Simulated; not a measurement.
**Ba2AgClO2: complex band structure**

A new crystal, Ba2AgClO2: structure, gap and complex bands. It is built by putting Ag for Cu in the Ba2CuClO2 structure of space group R-3m, with the volume rescaled by atomic radii. The parent structure comes from the Materials Project.

Main program and level: unnamed code; PBEsol DFT, plane waves, PAW files, in the first sound run; inputs show where later runs differ.

The structure was built from a prototype and need not be the compound's stable phase.

## (1) The starting structure

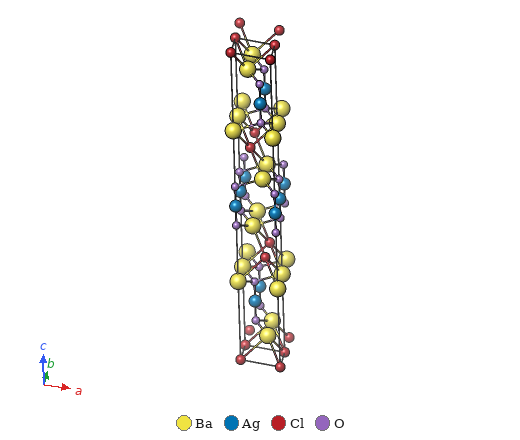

Start, viewed from a free direction; barium yellow, silver blue, chlorine red, oxygen purple. 1×2×1 cells are drawn. This picture shows the conventional cell, with its axes. Bonds to atoms that aren't drawn are left out. Some periodic images of atoms are drawn too.

Coordinates:

```cif
data_structure
_symmetry_space_group_name_H-M 'R-3m:H'
_symmetry_Int_Tables_number 166
_cell_length_a 4.3701
_cell_length_b 4.3701
_cell_length_c 29.0904
_cell_angle_alpha 90.000
_cell_angle_beta 90.000
_cell_angle_gamma 120.000
_cell_volume 481.13
loop_
_atom_site_label
_atom_site_type_symbol
_atom_site_symmetry_multiplicity
_atom_site_Wyckoff_symbol
_atom_site_fract_x
_atom_site_fract_y
_atom_site_fract_z
_atom_site_occupancy
Ba1 Ba 6 c 0.33333 0.66667 0.92153 1
Ag1 Ag 3 b 0.66667 0.33333 0.83333 1
Cl1 Cl 3 a 0.00000 0.00000 0.00000 1
O1 O 6 c 0.66667 0.33333 0.77032 1
```

## (2) Relaxing the new crystal

The substituted atoms don't fit the parent's cell, so cell and atoms relax together. A small smearing keeps the run stable in case the gap closes on the way.

The input, input.yaml:

```yaml
crystal:
  lattice:
    - [2.185049191, 1.2615387386, 9.6967899327]
    - [-2.185049191, 1.2615387386, 9.6967899327]
    - [0.0, -2.5230774773, 9.6967899327]
  atoms:
    - { symbol: Ba, position: [0.254866, 0.254866, 0.254866] }
    - { symbol: Ba, position: [0.745134, 0.745134, 0.745134] }
    - { symbol: Ag, position: [0.5, 0.5, 0.5] }
    - { symbol: Cl, position: [0.0, 0.0, 0.0] }
    - { symbol: O, position: [0.436984, 0.436984, 0.436984] }
    - { symbol: O, position: [0.563016, 0.563016, 0.563016] }
kpoints:
  mp_grid: { grid: [6, 6, 6] }
scf:
  occupations: { method: gaussian, width: 0.03 }
hamiltonian:
  xc: pbesol
output:
  forces: true
  stress: true
relax:
  f_tol: 0.02
  max_steps: 60
  cell: {}
```

Started as:

```console
$ dft run input.yaml --threads 2 --pin off --max-ram 4096MiB --backend cpu --events-out ev --progress --plain --runs-dir out
```

Numbers of over 12 decimals in the logs are rounded to 6 here.

The program printed:

```text
basis.fft_grid_basis auto: the FFT boxes are laid along the combinations [[1, 0, -1], [0, 1, -1], [0, 0, 1]] of the cell's own vectors, 4.370, 4.370 and 10.020 Å long. The dense box has 30×30×72 points. Along the cell's own vectors, as sized, it would have 72×72×72, 5.76 times as many. Of the 12 symmetry operations that the crystal satisfies within crystal.symmetry.tolerance (time reversal apart; of a slab, those tha [...]
Engine: dft, x86_64-unknown-linux-gnu
Pseudopotentials: kind: paw
Pseudopotential: Ba, paw, valence charge 10, recommended cutoff 420 eV (normal), Ba.paw
Pseudopotential: Ag, paw, valence charge 19, recommended cutoff 420 eV (normal), Ag.paw
Pseudopotential: Cl, paw, valence charge 7, recommended cutoff 420 eV (normal), Cl.paw
Pseudopotential: O, paw, valence charge 6, recommended cutoff 420 eV (normal), O.paw
Functional definition: PBEsol
  exchange = pbesol_x
  correlation = pbesol_c
Crystal: 6 atoms, lattice volume = 160.377 Å³
Basis set: ecut = 420 eV, 3195 PW (Γ), FFT grids on a1−a3, a2−a3, a3, exchange–correlation on 60×60×144 points (8 copies of the dense FFT grid, shifted against one another)
Bands: 35, of which v1, the nominal top of the filled ones, is band 29 counted from 1 (28 counted from 0)
Symmetry: 12 space group operations
Space group: R-3m (ITA 166), of the structure as read, at distance tolerance 5.4e-5 Å
k-points: 32 of 216
Non-local potential: Ba, projectors of the file, l = 0: 3, l = 1: 2, l = 2: 2, l = 3: 2
Non-local potential: Ag, projectors of the file, l = 0: 3, l = 1: 2, l = 2: 2, l = 3: 1
Non-local potential: Cl, projectors of the file, l = 0: 2, l = 1: 2, l = 2: 2
Non-local potential: O, projectors of the file, l = 0: 2, l = 1: 2, l = 2: 1
PAW form: soft (Blöchl's): semilocal exchange-correlation on the pseudo side does not see the compensation charge
PAW frozen core: Ba, regenerated for the run's functional, and the local potential with it (the file was generated under x = pbe(κ = 0.804, μ = 0.219515), c = pbe(β = 0.066725))
PAW frozen core: Ag, regenerated for the run's functional, and the local potential with it (the file was generated under x = pbe(κ = 0.804, μ = 0.219515), c = pbe(β = 0.066725))
PAW frozen core: Cl, regenerated for the run's functional, and the local potential with it (the file was generated under x = pbe(κ = 0.804, μ = 0.219515), c = pbe(β = 0.066725))
PAW frozen core: O, regenerated for the run's functional, and the local potential with it (the file was generated under x = pbe(κ = 0.804, μ = 0.219515), c = pbe(β = 0.066725))
PAW one-centre angular grid: Ba, 194 points (default); XC on 64 Gauss nodes
PAW one-centre angular grid: Ag, 590 points (default); XC on 64 Gauss nodes
PAW one-centre angular grid: Cl, 110 points (default); XC on 64 Gauss nodes
PAW one-centre angular grid: O, 110 points (default); XC on 64 Gauss nodes
Initial density: superposition of atomic densities (neutral atoms: chi_scale 0, normalization atom), corrected by the library's trained network
Initial wavefunctions: pseudopotential atomic-orbital guess
Functional: x = pbesol(κ = 0.804, μ = 0.123457), c = pbesol(β = 0.046)
SCF iter   1: F=—  HF=-21436.546693 eV  |F-HF|=—  |Δ(HF+E_count)|=         —  Δρ=8.45e-3  dr2=1.25e-1  ethr=1.77e-3  ⟨swp⟩=8.6  Hψ=5595  notcnv=0
preconditioner: auto → Resta (q_TF=auto, 2.303 Å⁻¹)  ε∞=4.3  [insulator: Δε(μ)=2.243 eV  Ē_g=10.961 eV  σ=0.030 eV  W_gap=1.00  n_scr=36 (ndim 8)  ℏωp=19.9 eV  f_vac=0.085  D(μ)=0.00/eV (n_scr^D=0)  ε∞_Penn≈4.3]
SCF iter   2: F=—  HF=-21436.523278 eV  |F-HF|=—  |Δ(HF+E_count)|=   2.34e-2  Δρ=3.46e-3  dr2=1.48e-2  ethr=2.16e-4  ⟨swp⟩=3.0  Hψ=2523  notcnv=0  defer=51
SCF iter   3: F=—  HF=-21436.520747 eV  |F-HF|=—  |Δ(HF+E_count)|=   2.53e-3  Δρ=1.04e-3  dr2=2.48e-3  ethr=2.55e-5  ⟨swp⟩=2.0  Hψ=1956  notcnv=0  defer=51
SCF iter   4: F=—  HF=-21436.520828 eV  |F-HF|=—  |Δ(HF+E_count)|=   8.10e-5  Δρ=5.01e-4  dr2=5.54e-4  ethr=4.28e-6  ⟨swp⟩=2.0  Hψ=1648  notcnv=0  defer=51
SCF iter   5: F=—  HF=-21436.520833 eV  |F-HF|=—  |Δ(HF+E_count)|=   4.30e-6  Δρ=1.43e-4  dr2=5.22e-5  ethr=9.56e-7  ⟨swp⟩=2.0  Hψ=1859  notcnv=0  defer=51
SCF iter   6: F=—  HF=-21436.520799 eV  |F-HF|=—  |Δ(HF+E_count)|=   3.35e-5  Δρ=4.96e-5  dr2=5.01e-6  ethr=8.99e-8  ⟨swp⟩=2.1  Hψ=1890  notcnv=0  defer=51
SCF iter   7: F=—  HF=-21436.520805 eV  |F-HF|=—  |Δ(HF+E_count)|=   5.68e-6  Δρ=1.57e-5  dr2=4.49e-7  ethr=8.63e-9  ⟨swp⟩=2.0  Hψ=1992  notcnv=0  defer=51
SCF iter   8: F=-21436.520805 eV  HF=-21436.520805 eV  |F-HF|=3.12e-8  |Δ(HF+E_count)|=   2.22e-7  Δρ=3.71e-6  dr2=2.91e-8  ethr=1.72e-10  ⟨swp⟩=5.5  Hψ=4657  notcnv=0
SCF 1 converged in 8 iterations: F = -21436.520805 eV  dr2 = 2.91e-8
  greatest PAW one-centre occupation: 1.001 electrons in one spin orbital (limit 2), on the Ag atom at site 2 (counted from 0), in its partial waves of l = 0
relax step   1: F+E_penalty+E_count = -21436.52080502 eV  Δ(F+E_penalty+E_count) = +0.000e0 eV  max|allowed force component| = 4.042e0 eV/Å  Δτ_max = 0.0000 Å  P = +1.234 GPa  Ω = 160.377 Å³  (8 SCF iters, dr2 threshold 1.00e-7 eV, accepted)
Crystal: 6 atoms, lattice volume = 142.501 Å³
Basis set: ecut = 420 eV, 2773 PW (Γ), FFT grids on a1−a3, a2−a3, a3, exchange–correlation on 60×60×144 points (8 copies of the dense FFT grid, shifted against one another)
Initial density: handed on by an earlier stage of this run
Initial wavefunctions: those handed on with the density
iter 1 solved again at ethr=3.99e-4 eV; its pass at ethr=3.10e-3 eV (dr2=2.32e-1 eV) is discarded
SCF iter   1: F=—  HF=-21436.972231 eV  |F-HF|=—  |Δ(HF+E_count)|=         —  Δρ=1.24e-2  dr2=2.33e-1  ethr=3.99e-4  ⟨swp⟩=1.8  Hψ=7382  notcnv=0
preconditioner: auto → Resta (q_TF=auto, 2.349 Å⁻¹)  ε∞=4.5  [insulator: Δε(μ)=2.164 eV  Ē_g=11.215 eV  σ=0.030 eV  W_gap=1.00  n_scr=36 (ndim 8)  ℏωp=21.1 eV  f_vac=0.027  D(μ)=0.00/eV (n_scr^D=0)  ε∞_Penn≈4.5]
SCF iter   2: F=—  HF=-21436.917472 eV  |F-HF|=—  |Δ(HF+E_count)|=   5.48e-2  Δρ=6.25e-3  dr2=6.48e-2  ethr=3.99e-4  ⟨swp⟩=3.4  Hψ=1947  notcnv=0  defer=1
SCF iter   3: F=—  HF=-21436.902348 eV  |F-HF|=—  |Δ(HF+E_count)|=   1.51e-2  Δρ=3.48e-3  dr2=1.62e-2  ethr=1.12e-4  ⟨swp⟩=3.6  Hψ=2274  notcnv=0  defer=5
SCF iter   4: F=—  HF=-21436.898764 eV  |F-HF|=—  |Δ(HF+E_count)|=   3.58e-3  Δρ=1.02e-3  dr2=2.54e-3  ethr=2.78e-5  ⟨swp⟩=2.5  Hψ=2274  notcnv=0  defer=53
SCF iter   5: F=—  HF=-21436.898531 eV  |F-HF|=—  |Δ(HF+E_count)|=   2.33e-4  Δρ=5.94e-4  dr2=6.09e-4  ethr=4.38e-6  ⟨swp⟩=2.0  Hψ=1760  notcnv=0  defer=53
[...]
SCF iter   2: F=—  HF=-21437.248554 eV  |F-HF|=—  |Δ(HF+E_count)|=   1.32e-1  Δρ=6.77e-3  dr2=1.45e-1  ethr=1.07e-3  ⟨swp⟩=3.2  Hψ=1996  notcnv=0
SCF iter   3: F=—  HF=-21437.225893 eV  |F-HF|=—  |Δ(HF+E_count)|=   2.27e-2  Δρ=5.01e-3  dr2=3.93e-2  ethr=2.50e-4  ⟨swp⟩=3.1  Hψ=2419  notcnv=0  defer=45
SCF iter   4: F=—  HF=-21437.218959 eV  |F-HF|=—  |Δ(HF+E_count)|=   6.93e-3  Δρ=1.17e-3  dr2=1.76e-3  ethr=6.77e-5  ⟨swp⟩=3.0  Hψ=2176  notcnv=0  defer=45
SCF iter   5: F=—  HF=-21437.219485 eV  |F-HF|=—  |Δ(HF+E_count)|=   5.25e-4  Δρ=5.64e-4  dr2=5.13e-4  ethr=3.04e-6  ⟨swp⟩=2.0  Hψ=1769  notcnv=0  defer=45
SCF iter   6: F=—  HF=-21437.219492 eV  |F-HF|=—  |Δ(HF+E_count)|=   6.62e-6  Δρ=1.36e-4  dr2=2.87e-5  ethr=8.85e-7  ⟨swp⟩=2.0  Hψ=2035  notcnv=0  defer=45
SCF iter   7: F=—  HF=-21437.219514 eV  |F-HF|=—  |Δ(HF+E_count)|=   2.28e-5  Δρ=3.93e-5  dr2=3.18e-6  ethr=4.95e-8  ⟨swp⟩=2.0  Hψ=1974  notcnv=0  defer=45
SCF iter   8: F=-21437.219515 eV  HF=-21437.219515 eV  |F-HF|=1.53e-7  |Δ(HF+E_count)|=   4.23e-7  Δρ=8.47e-6  dr2=1.52e-7  ethr=1.03e-9  ⟨swp⟩=5.9  Hψ=4322  notcnv=0
SCF 3 converged in 8 iterations: F = -21437.219515 eV  dr2 = 1.52e-7
relax step   3: F+E_penalty+E_count = -21437.21951488 eV  Δ(F+E_penalty+E_count) = -3.210e-1 eV  max|allowed force component| = 4.747e-1 eV/Å  Δτ_max = 0.1983 Å  P = +1.419 GPa  Ω = 147.551 Å³  energy of the carried Pulay correction = +1.378e-2 eV  (8 SCF iters, dr2 threshold 6.00e-7 eV, accepted)
[...]
relax step   4: F+E_penalty+E_count = -21437.24299700 eV  Δ(F+E_penalty+E_count) = -2.348e-2 eV  max|allowed force component| = 2.060e-1 eV/Å  Δτ_max = 0.0264 Å  P = +0.440 GPa  Ω = 150.208 Å³  energy of the carried Pulay correction = +1.083e-2 eV  (7 SCF iters, dr2 threshold 6.00e-7 eV, accepted)
[...]
relax step   5: F+E_penalty+E_count = -21437.24734236 eV  Δ(F+E_penalty+E_count) = -4.345e-3 eV  max|allowed force component| = 1.730e-2 eV/Å  Δτ_max = 0.0043 Å  P = +0.007 GPa  Ω = 151.227 Å³  energy of the carried Pulay correction = +9.717e-3 eV  (6 SCF iters, dr2 threshold 6.00e-7 eV, accepted)
[...]
relax step   6: F+E_penalty+E_count = -21437.24746074 eV  Δ(F+E_penalty+E_count) = -1.184e-4 eV  max|allowed force component| = 6.748e-3 eV/Å  Δτ_max = 0.0033 Å  P = -0.001 GPa  Ω = 151.245 Å³  energy of the carried Pulay correction = +9.697e-3 eV  (6 SCF iters, dr2 threshold 4.33e-8 eV, accepted)
[...]
relax step   7: F+E_penalty+E_count = -21437.24103385 eV  Δ(F+E_penalty+E_count) = +6.427e-3 eV  max|allowed force component| = 6.087e-3 eV/Å  Δτ_max = 0.0000 Å  P = -0.077 GPa  Ω = 151.245 Å³  stress off target by 1.02e-1 GPa  SCF on the basis re-selected at this cell (its energy is not comparable with the rows above)  (7 SCF iters)
[...]
relax step   8: F+E_penalty+E_count = -21437.24139275 eV  Δ(F+E_penalty+E_count) = -3.589e-4 eV  max|allowed force component| = 2.381e-3 eV/Å  Δτ_max = 0.0003 Å  P = +0.004 GPa  Ω = 151.002 Å³  energy of the carried Pulay correction = +2.800e-4 eV  (6 SCF iters, dr2 threshold 2.58e-8 eV, accepted)
iter 1 solved again at ethr=4.30e-7 eV; its pass at ethr=3.10e-3 eV (dr2=2.49e-4 eV) is discarded
SCF iter   1: F=—  HF=-21437.241057 eV  |F-HF|=—  |Δ(HF+E_count)|=         —  Δρ=1.01e-5  dr2=3.49e-8  ethr=4.30e-7  ⟨swp⟩=3.9  Hψ=8767  notcnv=0
eigensolver tolerance schedule: the retry pair's looser diagonalisation over-reported the residual by 7138.96 of it (diagonalisation noise at 97.81 of the residual, at the tolerance the schedule requests for it); recorded, not acted on — ethr = c·dr2/N_el stays at c = 1.0e-1
preconditioner: auto → Resta (q_TF=auto, 2.326 Å⁻¹)  ε∞=4.4  [insulator: Δε(μ)=2.707 eV  Ē_g=11.035 eV  σ=0.030 eV  W_gap=1.00  n_scr=36 (ndim 8)  ℏωp=20.5 eV  f_vac=0.058  D(μ)=0.00/eV (n_scr^D=0)  ε∞_Penn≈4.4]
SCF iter   2: F=—  HF=-21437.241091 eV  |F-HF|=—  |Δ(HF+E_count)|=   3.44e-5  Δρ=5.25e-6  dr2=2.27e-8  ethr=6.02e-11  ⟨swp⟩=3.8  Hψ=2759  notcnv=0
SCF iter   3: F=—  HF=-21437.241091 eV  |F-HF|=—  |Δ(HF+E_count)|=   4.74e-9  Δρ=2.92e-6  dr2=3.45e-9  ethr=3.92e-11  ⟨swp⟩=2.0  Hψ=1638  notcnv=0
SCF iter   4: F=—  HF=-21437.241091 eV  |F-HF|=—  |Δ(HF+E_count)|=   4.86e-9  Δρ=7.90e-7  dr2=6.19e-10  ethr=5.96e-12  ⟨swp⟩=2.1  Hψ=1993  notcnv=0
SCF iter   5: F=—  HF=-21437.241091 eV  |F-HF|=—  |Δ(HF+E_count)|=  6.00e-10  Δρ=3.09e-7  dr2=1.70e-10  ethr=1.07e-12  ⟨swp⟩=2.3  Hψ=1891  notcnv=0
SCF iter   6: F=—  HF=-21437.241091 eV  |F-HF|=—  |Δ(HF+E_count)|=  1.20e-10  Δρ=2.29e-7  dr2=7.47e-11  ethr=1.00e-12  ⟨swp⟩=5.7  Hψ=4285  notcnv=0
SCF iter   7: F=-21437.241091 eV  HF=-21437.241091 eV  |F-HF|=3.64e-12  |Δ(HF+E_count)|=    0.00e0  Δρ=5.12e-8  dr2=2.49e-12  ethr=1.00e-12  ⟨swp⟩=4.2  Hψ=4013  notcnv=0
SCF 9 converged in 7 iterations: F = -21437.241091 eV  dr2 = 2.49e-12
relax step   9: F+E_penalty+E_count = -21437.24109148 eV  Δ(F+E_penalty+E_count) = +3.013e-4 eV  max|allowed force component| = 2.424e-3 eV/Å  Δτ_max = 0.0000 Å  P = +0.002 GPa  Ω = 151.002 Å³  stress off target by 3.18e-3 GPa  SCF on the basis re-selected at this cell (its energy is not comparable with the rows above)  (7 SCF iters)
basis re-selected at this cell: Δ(F+E_penalty+E_count) = +3.013e-4 eV, ΔP = -0.002 GPa vs the last step (what re-selecting the basis moved, of the pressure what is left beyond the Pulay correction that the steps carried, after the strain that the cell walked since its last selection, with what the two solves' SCF thresholds leave and, on support functions, any second-order correction that the steps lacked; it is no m [...]
SCF converged after 7 iterations
Free energy (F): -21437.241091 eV
Harris-Foulkes:  -21437.241091 eV  (|F-HF|=3.64e-12)
Internal energy: -21437.241091 eV  (E = F + TS)
E sigma→0 (E₀):  -21437.241091 eV
Fermi energy:    7.686437 eV
--- Per-component energies (eV) ---
  E_band       = -521.629731
  E_kinetic    = 1377.096078
  E_local      = -6016.722247  (includes V_loc(G=0)·N_el)
  E_nonlocal   = 325.615104
  E_hartree    = 2580.785741
  E_xc         = -770.646808
  E_vxc        = -815.859751  (∫ρ·V_xc dr)
  E_paw        = -15061.574588  (= ΣΔE_a)
  E_vpaw       = -553.335634  (= ΣTr[D̂ρ^β])
  E_aug_tail   = 0.005208  (compensation charges beyond the density's cutoff)
  E_ewald      = -3872.574194
  E_core_change = 0.774613  (= ΣΔE_core)
  E_smearing   = -0.000000  (= −TS)
  E_closure    = -0.000000  (closes the sum)
  Σ components = -21437.241091   (vs F -21437.241091, Δ=0.00e0)
--- Forces (eV/Å), atoms counted from 1 ---
  atom   1  Ba    -0.00000000    -0.00000000     0.00242352
  atom   2  Ba     0.00000000     0.00000000    -0.00242352
  atom   3  Ag    -0.00000000    -0.00000000     0.00000000
  atom   4  Cl    -0.00000000     0.00000000    -0.00000000
  atom   5  O     -0.00000000    -0.00000000     0.00130195
  atom   6  O      0.00000000     0.00000000    -0.00130195
  max |Σ_I F_I| component: 1.85e-17 eV/Å
--- Stress (GPa, compression-positive) ---
        0.001461       0.000000       0.000000
        0.000000       0.001461      -0.000000
        0.000000      -0.000000       0.003179
  P = ⅓ Tr σ = 0.0020 GPa (0.020 kbar)
--- Relaxed structure (7 steps of the walk, 7 accepted, 2 SCFs on fresh bases) ---
  F+E_penalty+E_count = -21437.24109148 eV   max|allowed force component| = 2.424e-3 eV/Å   (the final SCF, on the basis selected at the relaxed cell)
  cell:  # Å, volume = 151.0025 Å³
    - [2.105916, 1.215851, 9.829045]
    - [-2.105916, 1.215851, 9.829045]
    - [0, -2.431702, 9.829045]
  atoms:
    - { symbol: Ba, position: [0.258373, 0.258373, 0.258373] }
    - { symbol: Ba, position: [0.741627, 0.741627, 0.741627] }
    - { symbol: Ag, position: [0.5, 0.5, 0.500000] }
    - { symbol: Cl, position: [5.267513204839827e-19, 5.267513204839826e-19, 5.267513204783381e-19] }
    - { symbol: O, position: [0.431971, 0.431971, 0.431971] }
    - { symbol: O, position: [0.568029, 0.568029, 0.568029] }
```

Elapsed: 49 s, on 2 threads of Intel Xeon Platinum 8175M at 2.50GHz (Skylake/Cascade Lake), shared host; peak memory 0.6 GiB; 95 s of CPU time.

Relaxation path:

```
step  energy less that of the first step (eV)  largest force component (eV/Å)  pressure (GPa)  volume (Å³)
   1                                   0.0000                          4.0420            1.23       160.38
   2                                  -0.3777                          1.2139            5.49       142.50
   3                                  -0.6987                          0.4747            1.42       147.55
   4                                  -0.7222                          0.2060            0.44       150.21
   5                                  -0.7265                          0.0173            0.01       151.23
   6                                  -0.7267                          0.0067            0.00       151.25
  7*                                  -0.7202                          0.0061           -0.08       151.25
   8                                  -0.7206                          0.0024            0.00       151.00
  9*                                  -0.7203                          0.0024            0.00       151.00
```

Relaxation steps marked * repeat the geometry before them on a plane-wave basis chosen anew for their cell, so energy and pressure can jump there.

The run keeps the 12 symmetry operations that it works with, so distortions that break them were not tested.

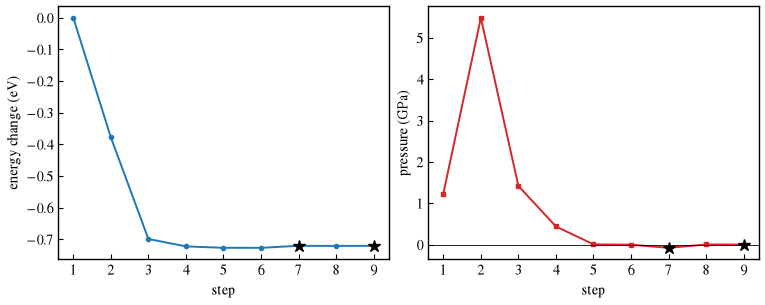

Energy and pressure along the relaxation. Stars mark steps on a basis chosen anew.

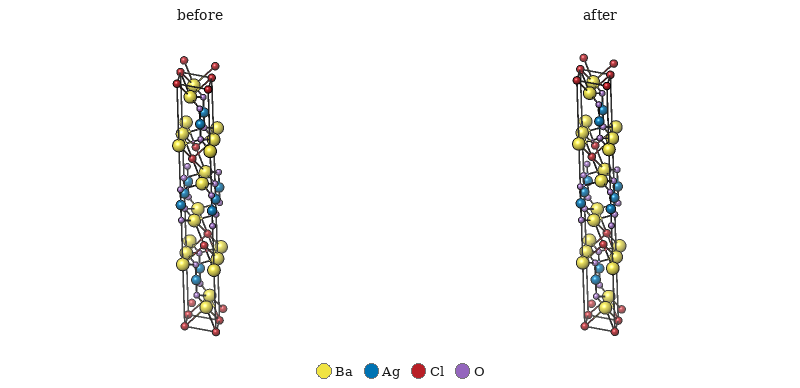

The structure before and after the relaxation, drawn at the same scale. Bonds to atoms that aren't drawn are left out.

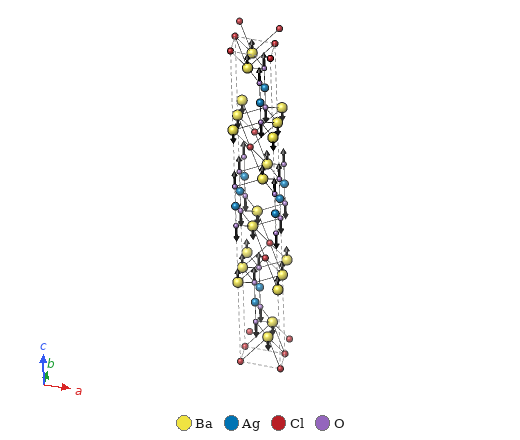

Displacements in the relaxation, exaggerated, measured against the changing cell; the longest in the cell stands for 0.15 Å. Bonds to atoms that aren't drawn are left out. 1×2×1 conventional cells are drawn. Some periodic images of atoms are drawn too.

```csv
"conventional cell, symmetrised",before,after,change
a (Å),4.370,4.212,-3.6 %
b (Å),4.370,4.212,-3.6 %
c (Å),29.090,29.487,+1.4 %
volume (Å³/atom),26.73,25.17,-5.8 %
```

The atoms that moved most (Å, as changes of fractional coordinates times the final cell):

```csv
atom,dx,dy,dz,length
O6,0.000,0.000,0.148,0.148
O5,0.000,0.000,-0.148,0.148
Ba1,0.000,0.000,0.103,0.103
Ba2,0.000,0.000,-0.103,0.103
```

The relaxed structure:

```xyz
6
Lattice="2.1059 1.2159 9.8290 -2.1059 1.2159 9.8290 0.0000 -2.4317 9.8290" Properties=species:S:1:pos:R:3 pbc="T T T"
Ba    0.0000    0.0000    7.6187
Ba    0.0000    0.0000   21.8685
Ag    0.0000    0.0000   14.7436
Cl    0.0000    0.0000    0.0000
O     0.0000    0.0000   12.7376
O     0.0000    0.0000   16.7495
```

This step gave:

```
free energy  : -21437.2411 eV
Fermi energy : 7.686 eV
pressure     : 0.002034 GPa
```

The largest force component on a free atom ends at 0.0024 eV/Å.

(Part 1 of 2 ends here.)

[Logs are printed without paths, hosts, clocks, repeated set-up lines and the standing remarks that a program may print on its own settings, such as how far it seeks lower states.]

[Hosts, paths, dates, database ids (printed as entryN), source tags and the programs' standing remarks are cut or masked in the printed files.]

[New means built here by substitution; the compound itself may be known and measured.]
